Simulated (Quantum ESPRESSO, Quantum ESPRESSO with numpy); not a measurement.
# GaP: band edges, effective masses and transport, part 6 of 6

Aim: where do the bands of GaP have their extrema, how heavy are electrons and holes, and what Seebeck coefficient follows?

Quantum ESPRESSO 7.5; DFT PBEsol, scalar-relativistic, plane waves, GBRV ultrasoft pseudopotentials.

So far. Step 4 (Ground state): At this level the gap is 1.49 eV on the k-mesh of the self-consistent run, which can miss the band edges. Step 6 (Bands along a path): The path shows an indirect gap of 1.45 eV (valence top at Γ, conduction bottom between Γ and X). The least direct gap is 1.83 eV. The relaxed cell has a = 5.430 Å (conventional setting).

### 9. Effective masses

Central differences along 13 directions give the curvature at each extremum. Two step lengths are used, which the caption names.

bands.in

```
&CONTROL
  verbosity = 'high'
  calculation = 'bands'
  prefix      = 'x'
  outdir      = './tmp'
  pseudo_dir  = './pseudo'
/
&SYSTEM
  nbnd = 20
  ibrav       = 0
  nat         = 2
  ntyp        = 2
  ecutwfc     = 45.0
  ecutrho     = 270.0
  occupations = 'fixed'
/
&ELECTRONS
  diago_full_acc = .true.
  diago_thr_init = 1.0d-9
  conv_thr         = 1.0d-12
  mixing_beta      = 0.7
  electron_maxstep = 100
/
ATOMIC_SPECIES
 Ga     69.7230  Ga.upf
 P      30.9738  P.upf
CELL_PARAMETERS angstrom
     0.000000000    2.714873255    2.714873255
     2.714873255    0.000000000    2.714873255
     2.714873255    2.714873255    0.000000000
ATOMIC_POSITIONS crystal
 Ga     0.000000000   0.000000000   0.000000000
 P      0.250000000   0.250000000   0.250000000
K_POINTS crystal
 212
   0.000000000  0.429787773  0.429787773 1
   0.000000000  0.447071193  0.447071193 1
   0.017283420  0.429787773  0.447071193 1
   0.017283420  0.447071193  0.429787773 1
   0.012221223  0.442008996  0.454230220 1
  -0.012221223  0.442008996  0.429787773 1
   0.012221223  0.454230220  0.442008996 1
  -0.012221223  0.429787773  0.442008996 1
      [... 204 more points cut here ...]
```

Started as:

```sh
$ OMP_NUM_THREADS=1 mpirun -n 4 pw.x -nk 4 -in bands.in > bands.out
```

What it wrote:

```text
[banner, memory and clock lines left out]
Program PWSCF v.7.5

     Atomic positions and unit cell read from directory:
     ./tmp/x.save/

     Message from routine setup:
     using ibrav=0 with symmetry is DISCOURAGED, use correct ibrav instead

     G-vector sticks info

     bravais-lattice index     =            0
     lattice parameter (alat)  =       7.2554  a.u.
     unit-cell volume          =     270.0693 (a.u.)^3
     number of atoms/cell      =            2
     number of atomic types    =            2
     number of electrons       =        24.00
     number of Kohn-Sham states=           20
     kinetic-energy cutoff     =      45.0000  Ry
     charge density cutoff     =     270.0000  Ry
     Exchange-correlation= SLA  PW   PSX  PSC
                           (   1   4  10   8   0   0   0)

     celldm(1)=   7.255434  celldm(2)=   0.000000  celldm(3)=   0.000000
     celldm(4)=   0.000000  celldm(5)=   0.000000  celldm(6)=   0.000000

     crystal axes: (cart. coord. in units of alat)
               a(1) = (   0.000000   0.707107   0.707107 )
               a(2) = (   0.707107   0.000000   0.707107 )
               a(3) = (   0.707107   0.707107   0.000000 )

     reciprocal axes: (cart. coord. in units 2 pi/alat)
               b(1) = ( -0.707107  0.707107  0.707107 )
               b(2) = (  0.707107 -0.707107  0.707107 )
               b(3) = (  0.707107  0.707107 -0.707107 )

     PseudoPot. # 1 for Ga read from file:
     ./pseudo/Ga.upf
     Pseudo is Ultrasoft + core correction, Zval = 19.0
     Using radial grid of  871 points,  6 beta functions with:
                l(1) =   0
                l(2) =   0
                l(3) =   1
                l(4) =   1
                l(5) =   2
                l(6) =   2
     Q(r) pseudized with  8 coefficients,  rinner =    1.250   1.250   1.250
                                                       1.250   1.250

     PseudoPot. # 2 for P  read from file:
     ./pseudo/P.upf
     Pseudo is Ultrasoft + core correction, Zval =  5.0
     Using radial grid of  903 points,  6 beta functions with:
                l(1) =   0
                l(2) =   0
                l(3) =   1
                l(4) =   1
                l(5) =   2
                l(6) =   2
     Q(r) pseudized with  8 coefficients,  rinner =    1.300   1.300   1.300
                                                       1.300   1.300

     atomic species   valence    mass     pseudopotential
     Ga               19.00    69.72300     Ga( 1.00)
     P                 5.00    30.97380     P ( 1.00)

     24 Sym. Ops. (no inversion) found

   Cartesian axes

     site n.     atom                  positions (alat units)
         1        Ga     tau(   1) = (   0.0000000   0.0000000   0.0000000  )
         2        P      tau(   2) = (   0.3535534   0.3535534   0.3535534  )

   Crystallographic axes

     site n.     atom                  positions (cryst. coord.)
         1        Ga     tau(   1) = (  0.0000000  0.0000000  0.0000000  )
         2        P      tau(   2) = (  0.2500000  0.2500000  0.2500000  )

     number of k points=   212
                       cart. coord. in units 2pi/alat
        k(    1) = (   0.6078117   0.0000000  -0.0000000), wk =   0.0094340
        k(    2) = (   0.6322541   0.0000000  -0.0000000), wk =   0.0094340
        k(    3) = (   0.6078117   0.0244424  -0.0000000), wk =   0.0094340
        k(    4) = (   0.6078117   0.0000000   0.0244424), wk =   0.0094340
        k(    5) = (   0.6250951   0.0172834  -0.0000000), wk =   0.0094340
        k(    6) = (   0.6250951  -0.0172834  -0.0000000), wk =   0.0094340
        [...]

                       cryst. coord.
        k(    1) = (  -0.0000000   0.4297878   0.4297878), wk =   0.0094340
        k(    2) = (   0.0000000   0.4470712   0.4470712), wk =   0.0094340
        k(    3) = (   0.0172834   0.4297878   0.4470712), wk =   0.0094340
        k(    4) = (   0.0172834   0.4470712   0.4297878), wk =   0.0094340
        k(    5) = (   0.0122212   0.4420090   0.4542302), wk =   0.0094340
        k(    6) = (  -0.0122212   0.4420090   0.4297878), wk =   0.0094340
        [...]

     Dense  grid:    20179 G-vectors     FFT dimensions: (  40,  40,  40)

     Smooth grid:    11017 G-vectors     FFT dimensions: (  32,  32,  32)

     Dynamical RAM for                 wfc:       0.42 MB

     Dynamical RAM for     wfc (w. buffer):       0.42 MB

     Dynamical RAM for           str. fact:       0.62 MB

     Dynamical RAM for           local pot:       0.00 MB

     Dynamical RAM for          nlocal pot:       0.76 MB

     Dynamical RAM for                qrad:       2.64 MB

     Dynamical RAM for          rho,v,vnew:       2.39 MB

     Dynamical RAM for           G-vectors:       1.24 MB

     Dynamical RAM for          h,s,v(r/c):       0.07 MB

     Dynamical RAM for          <psi|beta>:       0.01 MB

     Dynamical RAM for                 psi:       0.84 MB

     Dynamical RAM for                hpsi:       0.84 MB

     Dynamical RAM for                spsi:       0.84 MB

     Dynamical RAM for      wfcinit/wfcrot:       0.85 MB

     Dynamical RAM for           addusdens:      14.62 MB

     The potential is recalculated from file :
     ./tmp/x.save/charge-density

     Starting wfcs are   16 randomized atomic wfcs +    4 random wfcs

     Band Structure Calculation
     Davidson diagonalization with overlap

     Computing kpt #:     1  of    53 on this pool

     Computing kpt #:     2  of    53 on this pool

     Computing kpt #:     3  of    53 on this pool

     Computing kpt #:     4  of    53 on this pool

     Computing kpt #:     5  of    53 on this pool

     Computing kpt #:     6  of    53 on this pool

     Computing kpt #:     7  of    53 on this pool

     Computing kpt #:     8  of    53 on this pool

     Computing kpt #:     9  of    53 on this pool

     Computing kpt #:    10  of    53 on this pool

     Computing kpt #:    11  of    53 on this pool

     Computing kpt #:    12  of    53 on this pool

     Computing kpt #:    13  of    53 on this pool

     Computing kpt #:    14  of    53 on this pool

     Computing kpt #:    15  of    53 on this pool

     Computing kpt #:    16  of    53 on this pool

[...]
Computing kpt #:    46  of    53 on this pool

     Computing kpt #:    47  of    53 on this pool

     Computing kpt #:    48  of    53 on this pool

     Computing kpt #:    49  of    53 on this pool

     Computing kpt #:    50  of    53 on this pool

     Computing kpt #:    51  of    53 on this pool

     Computing kpt #:    52  of    53 on this pool

     Computing kpt #:    53  of    53 on this pool

     ethr =  1.00E-09,  avg # of iterations = 48.7

     End of band structure calculation

          k = 0.6078 0.0000-0.0000 (  1379 PWs)   bands (ev):

   -86.0829 -86.0827 -86.0827  -6.8506  -6.6646  -6.6646  -6.6619  -6.6032
    -2.0969   1.3569   5.1232   5.1232   9.2356   9.7650  17.6763  17.6763
    18.4444  19.8630  21.4766  21.4766

          k = 0.6323 0.0000-0.0000 (  1371 PWs)   bands (ev):

   -86.0827 -86.0827 -86.0827  -6.8526  -6.6631  -6.6631  -6.6628  -6.6027
    -1.9650   1.1841   5.0868   5.0868   9.2409   9.6629  17.9447  17.9447
    18.6520  19.9603  21.1729  21.1729

          k = 0.6078 0.0244-0.0000 (  1375 PWs)   bands (ev):

   -86.0828 -86.0827 -86.0826  -6.8504  -6.6650  -6.6648  -6.6614  -6.6033
    -2.0948   1.3570   5.1075   5.1154   9.2627   9.7882  17.5418  17.6733
    18.5215  19.8787  21.4080  21.4841

          k = 0.6078 0.0000 0.0244 (  1375 PWs)   bands (ev):

   -86.0828 -86.0827 -86.0826  -6.8504  -6.6650  -6.6648  -6.6614  -6.6033
    -2.0948   1.3570   5.1075   5.1154   9.2627   9.7882  17.5418  17.6733
    18.5215  19.8787  21.4080  21.4841

     [... levels at further points cut ...]
          k = 0.0106-0.0106-0.0106 (  1387 PWs)   bands (ev):

   -86.0830 -86.0830 -86.0830  -6.7306  -6.7302  -6.7302  -6.6251  -6.6251
    -4.8195   7.7474   7.7849   7.7849   9.6529  11.6124  11.6146  11.6146
    16.4286  17.4822  17.4822  20.0910

     XML data file, pseudopotentials, collected wavefunctions
```

Elapsed: 18 s, on 4 MPI ranks of Arm Neoverse V1, shared host; peak memory 0.09 GiB; 71 s of CPU time.

Numbers from this step:

```yaml
gap: 1.447 eV
least_direct_gap_at_the_extrema: 1.835 eV
```

Principal masses from central differences at 0.008 and 0.03 1/Å; none where several bands meet, where no mass tensor could be fitted or where the gap at the point is too small for a parabola; 0.04 and 0.08 1/Å away from Γ, extrapolated to zero step, since the plane-wave count jumps with k. Band extrema:

| band | point | k1 | k2 | k3 | valleys in the zone | degeneracy | E - E_VBM (eV) | direct gap there (eV) | m1 (m_e) | m2 (m_e) | m3 (m_e) | DOS mass of one valley (m_e) | conductivity mass (m_e) | non-parabolicity (1/eV) |
| --- | --- | --- | --- | --- | --- | --- | --- | --- | --- | --- | --- | --- | --- | --- |
| conduction | Γ-X 0.86 | 0 | 0.4298 | 0.4298 | 6 | 1 | 1.447 | 4.112 | 0.224 | 0.224 | 1.11 | 0.382 | 0.305 | - |
| conduction | L | 0 | 0 | -0.5 | 4 | 1 | 1.617 | 2.761 | 0.132 | 0.132 | 1.8 | 0.316 | 0.192 | - |
| conduction | Γ | 0 | 0 | 0 | 1 | 1 | 1.835 | 1.835 | 0.113 | 0.113 | 0.113 | 0.113 | 0.113 | 0.8 |
| valence | Γ | 0 | 0 | 0 | 1 | 3 | 0 | 1.835 | - | - | - | - | - | - |

Cartesian directions of the cell. Directional masses, by row:

| band | point | branch from the edge | offset from the edge (eV) | m along 100 (m_e) | m along 010 (m_e) | m along 001 (m_e) | m along 110 (m_e) | m along 101 (m_e) | m along 011 (m_e) | m along 111 (m_e) |
| --- | --- | --- | --- | --- | --- | --- | --- | --- | --- | --- |
| conduction | Γ-X 0.86 | 1 | 0 | 1.11 | 0.224 | 0.224 | 0.373 | 0.373 | 0.225 | 0.305 |
| conduction | L | 1 | 0 | 0.191 | 0.191 | 0.191 | 0.346 | 0.132 | 0.132 | 0.148 |
| conduction | Γ | 1 | 0 | 0.112 | 0.112 | 0.112 | 0.113 | 0.113 | 0.113 | 0.113 |
| valence | Γ | 1 | 0 | 0.368 | 0.368 | 0.368 | 2.72 | 2.72 | 2.72 | 0.87 |
| valence | Γ | 2 | 0 | 0.368 | 0.368 | 0.368 | 0.368 | 0.368 | 0.368 | 0.87 |
| valence | Γ | 3 | 0 | 0.109 | 0.109 | 0.109 | 0.0869 | 0.0869 | 0.0869 | 0.0814 |

Band alignment, in eV, zero at the valence-band maximum:

|  | energy (eV) |
| --- | --- |
| conduction Γ-X 0.86 | 1.45 |
| conduction L | 1.62 |
| conduction Γ | 1.83 |
| valence Γ | 0.00 |
| valence Γ | 0.00 |
| valence Γ | 0.00 |

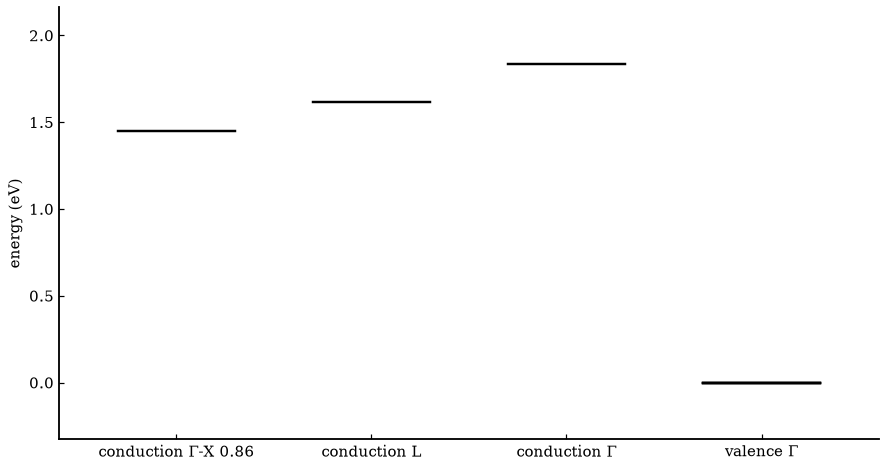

Band alignment.

The refined gap is 1.447 eV, 47 meV under the value on the ground-state mesh, which misses an extremum. The valence top is threefold here, which spin–orbit coupling would split.

### 10. Transport from the interpolated bands

The bands are interpolated by star functions and summed on a fine mesh. With rigid bands and one relaxation time τ, the Seebeck coefficient is free of τ and the conductivities scale with it.

This step: DFT PBEsol, scalar-relativistic, plane waves, GBRV ultrasoft pseudopotentials (Quantum ESPRESSO with numpy post-processing).

Numbers from this step:

| Quantity | Value |
| --- | --- |
| hole density-of-states mass at 300 K | 1.21 m_e, all valleys |
| electron density-of-states mass at 300 K | 1.29 m_e, all valleys; rough where light |
| gap used | 1.447 eV |

Rigid bands, constant relaxation time; rows that the mesh does not resolve are left out; x, y and z agree. Transport, by row, the first 40 of 48 rows:

| T (K) | doping (cm^-3, + holes) | mu - E_VBM (eV) | S x (uV/K) | sigma/tau x (1/(Ω m s)) | kappa_e/tau x (W/(m K s)) | S² sigma/tau x (W/(m K² s)) | R_H, B along z (cm³/C) | Lorenz number (1e-8 V²/K²) | conductivity mass (m_e) | minority/majority carriers | mean S with tau ~ 1/DOS (uV/K) |
| --- | --- | --- | --- | --- | --- | --- | --- | --- | --- | --- | --- |
| 300 | -1.00e21 | 1.686 | -59 | 6.89e19 | 5.06e14 | 2.39e11 | -0.00415 | 2.45 | 0.409 | 1.60e-30 | -29.7 |
| 300 | -3.00e20 | 1.561 | -85.2 | 2.14e19 | 1.51e14 | 1.55e11 | -0.0156 | 2.35 | 0.394 | 6.80e-28 | -45.4 |
| 300 | -1.00e20 | 1.494 | -146.9 | 7.79e18 | 4.66e13 | 1.68e11 | -0.0505 | 1.99 | 0.362 | 2.70e-26 | -109.3 |
| 300 | -3.00e19 | 1.448 | -238.5 | 2.44e18 | 1.33e13 | 1.39e11 | -0.172 | 1.82 | 0.347 | 5.30e-25 | -197.7 |
| 300 | -1.00e19 | 1.415 | -329.6 | 8.22e17 | 4.36e12 | 8.93e10 | -0.517 | 1.77 | 0.343 | 5.60e-24 | -287 |
| 300 | -3.00e18 | 1.383 | -432.1 | 2.48e17 | 1.30e12 | 4.62e10 | -1.73 | 1.75 | 0.341 | 6.60e-23 | -388.8 |
| 300 | -1.00e18 | 1.354 | -526.4 | 8.27e16 | 4.33e11 | 2.29e10 | -5.18 | 1.75 | 0.341 | 6.00e-22 | -482.9 |
| 300 | -1.00e17 | 1.294 | -724.7 | 8.27e15 | 4.32e10 | 4.34e9 | -51.8 | 1.74 | 0.341 | 6.10e-20 | -681.1 |
| 300 | 1.00e17 | 0.1503 | 748.3 | 6.75e15 | 4.06e10 | 3.78e9 | 67.6 | 2 | 0.417 | 6.10e-20 | 670.6 |
| 300 | 1.00e18 | 0.0905 | 550.2 | 6.76e16 | 4.06e11 | 2.05e10 | 6.75 | 2 | 0.417 | 6.00e-22 | 472.7 |
| 300 | 3.00e18 | 0.0616 | 456 | 2.03e17 | 1.22e12 | 4.23e10 | 2.24 | 1.99 | 0.416 | 6.60e-23 | 379.2 |
| 300 | 1.00e19 | 0.0288 | 354.1 | 6.82e17 | 4.05e12 | 8.56e10 | 0.666 | 1.98 | 0.413 | 5.50e-24 | 279.5 |
| 300 | 3.00e19 | -0.004 | 263.9 | 2.08e18 | 1.21e13 | 1.45e11 | 0.216 | 1.93 | 0.406 | 5.20e-25 | 196.6 |
| 300 | 1.00e20 | -0.0485 | 170 | 7.16e18 | 4.01e13 | 2.07e11 | 0.0605 | 1.87 | 0.393 | 2.80e-26 | 128.1 |
| 300 | 3.00e20 | -0.1113 | 89.6 | 2.17e19 | 1.31e14 | 1.74e11 | 0.0186 | 2.02 | 0.389 | 8.20e-28 | 70.3 |
| 300 | 1.00e21 | -0.2517 | 39.5 | 6.48e19 | 4.63e14 | 1.01e11 | 0.0051 | 2.38 | 0.435 | 1.10e-30 | 19.7 |
| 600 | -1.00e21 | 1.672 | -109.1 | 7.03e19 | 1.00e15 | 8.36e11 | -0.00422 | 2.38 | 0.401 | 9.90e-16 | -59.4 |
| 600 | -3.00e20 | 1.537 | -166.2 | 2.13e19 | 3.04e14 | 5.88e11 | -0.015 | 2.38 | 0.397 | 4.50e-14 | -103.6 |
| 600 | -1.00e20 | 1.454 | -241.2 | 7.33e18 | 9.83e13 | 4.26e11 | -0.0473 | 2.24 | 0.384 | 6.70e-13 | -180 |
| 600 | -3.00e19 | 1.382 | -337.7 | 2.24e18 | 2.89e13 | 2.55e11 | -0.161 | 2.15 | 0.378 | 9.00e-12 | -277.3 |
| 600 | -1.00e19 | 1.322 | -430.3 | 7.50e17 | 9.58e12 | 1.39e11 | -0.484 | 2.13 | 0.376 | 8.60e-11 | -370.1 |
| 600 | -3.00e18 | 1.259 | -533.3 | 2.25e17 | 2.87e12 | 6.41e10 | -1.62 | 2.12 | 0.375 | 9.70e-10 | -473.2 |
| 600 | -1.00e18 | 1.202 | -627.8 | 7.52e16 | 9.55e11 | 2.96e10 | -4.85 | 2.12 | 0.375 | 8.80e-9 | -567.6 |
| 600 | -1.00e17 | 1.083 | -826.1 | 7.52e15 | 9.55e10 | 5.13e9 | -48.5 | 2.12 | 0.375 | 8.80e-7 | -766 |
| 600 | 1.00e17 | 0.362 | 830.8 | 6.98e15 | 7.14e10 | 4.82e9 | 58.7 | 1.7 | 0.403 | 8.80e-7 | 779.2 |
| 600 | 1.00e18 | 0.2428 | 632.4 | 6.99e16 | 7.14e11 | 2.79e10 | 5.87 | 1.7 | 0.403 | 8.80e-9 | 581 |
| 600 | 3.00e18 | 0.1857 | 537.8 | 2.10e17 | 2.14e12 | 6.06e10 | 1.95 | 1.7 | 0.403 | 9.70e-10 | 486.6 |
| 600 | 1.00e19 | 0.1225 | 434.3 | 6.99e17 | 7.16e12 | 1.32e11 | 0.585 | 1.71 | 0.403 | 8.60e-11 | 384 |
| 600 | 3.00e19 | 0.0629 | 340.4 | 2.10e18 | 2.16e13 | 2.43e11 | 0.193 | 1.72 | 0.403 | 9.00e-12 | 292.4 |
| 600 | 1.00e20 | -0.0091 | 239.1 | 7.01e18 | 7.37e13 | 4.01e11 | 0.0568 | 1.75 | 0.402 | 6.70e-13 | 197.4 |
| 600 | 3.00e20 | -0.0927 | 151.5 | 2.08e19 | 2.36e14 | 4.77e11 | 0.0182 | 1.89 | 0.407 | 4.40e-14 | 117.2 |
| 600 | 1.00e21 | -0.2425 | 78.9 | 6.40e19 | 8.54e14 | 3.98e11 | 0.00507 | 2.22 | 0.44 | 7.40e-16 | 46.9 |
| 900 | -1.00e21 | 1.65 | -150.3 | 7.13e19 | 1.46e15 | 1.61e12 | -0.00425 | 2.27 | 0.395 | 1.20e-10 | -90.6 |
| 900 | -3.00e20 | 1.498 | -226.3 | 2.14e19 | 4.47e14 | 1.09e12 | -0.0147 | 2.32 | 0.395 | 2.90e-9 | -153.6 |
| 900 | -1.00e20 | 1.393 | -309.4 | 7.20e18 | 1.49e14 | 6.90e11 | -0.0451 | 2.3 | 0.391 | 3.40e-8 | -235.1 |
| 900 | -3.00e19 | 1.293 | -408.7 | 2.17e18 | 4.47e13 | 3.63e11 | -0.152 | 2.28 | 0.389 | 4.10e-7 | -334.3 |
| 900 | -1.00e19 | 1.206 | -502.1 | 7.26e17 | 1.49e13 | 1.83e11 | -0.457 | 2.28 | 0.388 | 3.80e-6 | -427.6 |
| 900 | -3.00e18 | 1.111 | -605.3 | 2.18e17 | 4.49e12 | 7.99e10 | -1.53 | 2.29 | 0.388 | 4.30e-5 | -530.8 |
| 900 | -1.00e18 | 1.026 | -699.1 | 7.27e16 | 1.59e12 | 3.55e10 | -4.57 | 2.42 | 0.388 | 3.80e-4 | -624.6 |
| 900 | -1.00e17 | 0.8502 | -828.5 | 7.79e15 | 1.09e12 | 5.35e9 | -39.8 | 15.5 | - | 0.036 | -753.3 |

Mean of the diagonal. Seebeck coefficient against p-type doping:

| p-type doping (cm^-3) | 300 K (μV/K) | 600 K (μV/K) | 900 K (μV/K) |
| --- | --- | --- | --- |
| 1.0e17 | 748 | 831 | 800 |
| 1.0e18 | 550 | 632 | 679 |
| 3.0e18 | 456 | 538 | 586 |
| 1.0e19 | 354 | 434 | 482 |
| 3.0e19 | 264 | 340 | 388 |
| 1.0e20 | 170 | 239 | 286 |
| 3.0e20 | 89.6 | 152 | 196 |
| 1.0e21 | 39.5 | 78.9 | 114 |

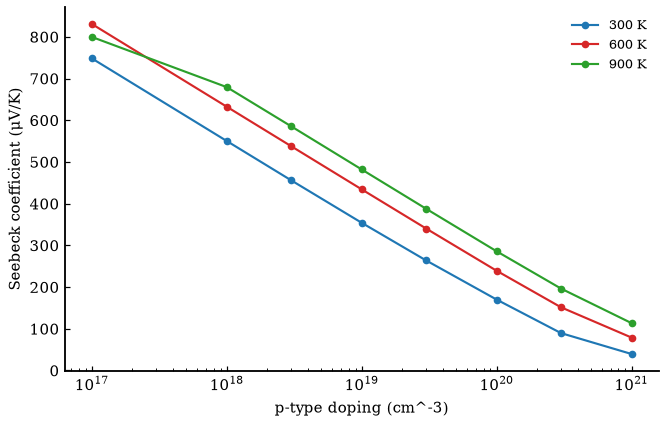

Seebeck coefficient, plotted against p-type doping.

The density of states by energy, zero at the valence-band maximum; read off at these points:

| energy (eV) | density of states (states/eV/cell) |
| --- | --- |
| -1.40 | 1.27 |
| -1.30 | 1.37 |
| -1.20 | 1.26 |
| -1.00 | 0.856 |
| -0.80 | 0.586 |
| -0.60 | 0.488 |
| -0.40 | 0.311 |
| -0.20 | 0.215 |
| 0.00 | 0.014 |
| 0.20 | 0 |
| 0.40 | 0 |
| 0.60 | 0 |
| 0.80 | 0 |
| 1.00 | 0 |
| 1.20 | 0 |
| 1.40 | 0 |
| 1.60 | 0.178 |
| 1.80 | 0.486 |
| 2.00 | 0.613 |
| 2.20 | 0.856 |
| 2.40 | 1.16 |
| 2.60 | 1.48 |
| 2.74 | 1.91 |
| 2.80 | 1.69 |

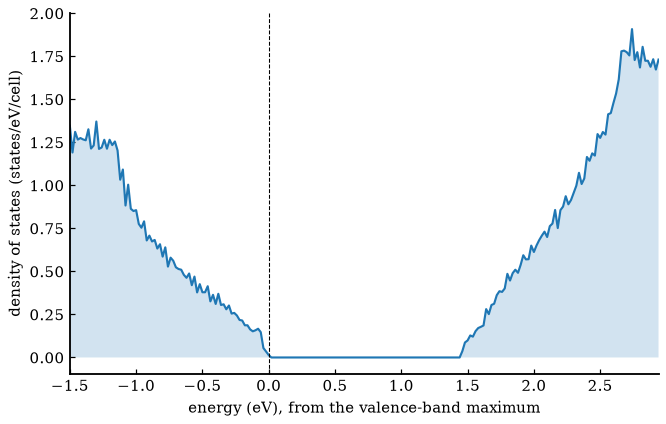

Density of states against energy.

Settings: bands on 18×18×18 points, 1247 star functions (5 a point), sums on 108×108×108; no shift of the gap.

The thermal density-of-states mass of electrons, 1.3 mₑ, agrees with 1.3 mₑ from the curvature and the valley count.

### 11. What came out

```yaml
gap: 1.447 eV, indirect
valence_band_maximum: Γ
conduction_band_minimum: Γ–X at 0.86
electron_masses_m: 0.224, 0.224, 1.11
electron_valleys: 6
hole_masses_along_100_from_the_top_branch_down_m: 0.368, 0.368, 0.109
hole_masses_along_111_from_the_top_branch_down_m: 0.87, 0.87, 0.0814
seebeck_coefficient_at_300_k_n_type_1e19_cm_minus3_x_y_z: -330, -330, -330 µV/K
seebeck_coefficient_at_300_k_p_type_1e19_cm_minus3_x_y_z: 354, 354, 354 µV/K
```

What this shows: GaP has an indirect gap of 1.45 eV at this level, from Γ to Γ–X at 0.86, with conductivity masses of 0.30 mₑ (from the curvature) for electrons and 0.42 mₑ (thermal average) for holes. The conduction valley is strongly anisotropic: its heaviest mass is 5.0 times its lightest. A second conduction valley lies only 0.170 eV higher and fills at high doping or temperature. The valence top is 3-fold degenerate, so holes have several branches whose masses depend on direction. Spin–orbit coupling, left out here, would split a branch off, which lowers the hole density of states and the p-type Seebeck coefficient. At 1e20 cm⁻³ and 300 K the power factor over τ is larger for holes, by a factor of 1.2; equal relaxation times are assumed, which favours heavy bands. Between 1e17 and 1e18 cm⁻³ the Seebeck coefficient of holes falls by 198 µV/K, the (k/e) ln 10 = 198 µV/K a decade of a non-degenerate gas. Semilocal functionals usually give gaps that are too small, and light masses that are too light along with them. Spin–orbit coupling is left out, which can shift and split bands of the heavier elements.

[Launcher and loader lines and one remark on files are left out of these logs.]

[Logs are printed without paths, hosts, clocks, repeated set-up lines and the standing remarks that a program may print on its own settings, such as how far it seeks lower states.]

[Hosts, paths, dates, database ids (printed as entryN), source tags and the programs' standing remarks are cut or masked in the printed files.]
